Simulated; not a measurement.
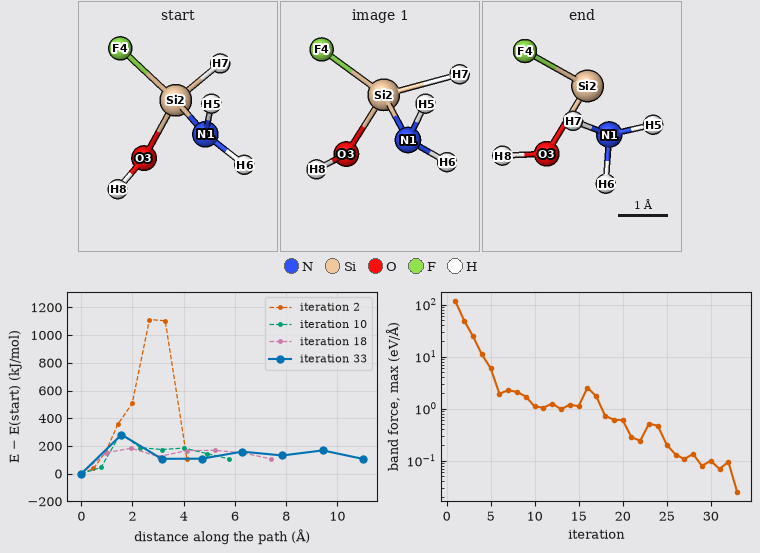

A nudged-elastic-band calculation for SiNH4OF. Images are numbered from 0 (start) to 7 (end). The plot follows the band through its iterations. The picture is a ball-and-stick view, seen from a free direction.

The calculation used RKS PBE0-D4/cc-pVDZ. Set-up: 6 movable images; no climbing image; force threshold 0.05 eV/Å; iteration limit 50; starting path through a guess of the saddle point.

Q: How did the profile develop, and is the result final?

A: The run is converged, with reservations. The band converged in 33 iterations. The largest component of the band force went from 120 to 0.025 eV/Å. No image climbed, so unless symmetry puts the highest image on the saddle point, the true maximum along this path can be higher. The first iteration put the highest image at 2287.1 kJ/mol. The energy climbs by 281.9 kJ/mol to image 1 and then falls by 175.2 kJ/mol, so the end point sits at +106.7 kJ/mol. The profile has 3 maxima (images 1, 4, 6) with a dip at image 5 (+131.6 kJ/mol), so the process runs in steps.

The run took 16 min on 1 thread of Arm Neoverse N1, on a shared host, peak memory 0.16 GiB.
